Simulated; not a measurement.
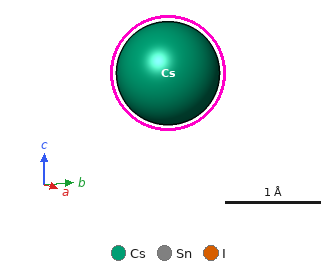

Perfect CsSnI₃. Style: ball-and-stick. Shown: the atoms within 3.3 Å of one point, slightly off an axis.

Computed with DFT, PBEsol, PAW, plane waves. (plane-wave cutoff 420 eV; k-point mesh 1 × 1 × 1; mesh shifted by (0.25, 0.25, 0.25); collinear spin) Fermi-Dirac smearing of 0.01 eV. A uniform background neutralises the charged cell. The axes drawn are those of the host's conventional cell.

A caesium atom is replaced by cobalt at the ringed place, in charge state +1. The supercell has 40 sites, and the atoms are relaxed at the host's cell.

Predict the relaxed surroundings of the defect.

The Co atom ends with 1 Sn at 2.43 Å, 3 I at 2.49 to 2.52 Å. Of the host's atoms, an iodine atom moves furthest from its site, by 1.04 Å. The Co atom itself moves about 3.40 Å from where it was put, the exact value depending on how a shift of the host is counted. The cell's net moment is 1.00 μB.

The relaxed defect, seen from the same direction:

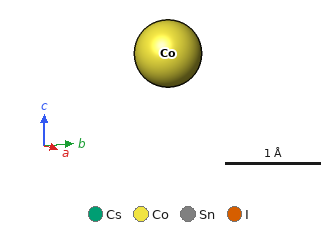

Limits of the set-up: the cell is charged, on a uniform background, and energies carry no finite-size correction.

Cost: the PBEsol relaxation behind this (40 atoms in its input) took 82 s on one NVIDIA GB200 GPU, with 8 threads of Arm Neoverse V2. Launch command: `dft run in.yaml --threads 8 --pin off --max-ram 118750MiB --runs-dir r --events-out ev --progress --plain --backend cuda --devices 0, --max-vram 170GiB`. The machine was shared, so the time is rough. The program was a development build.
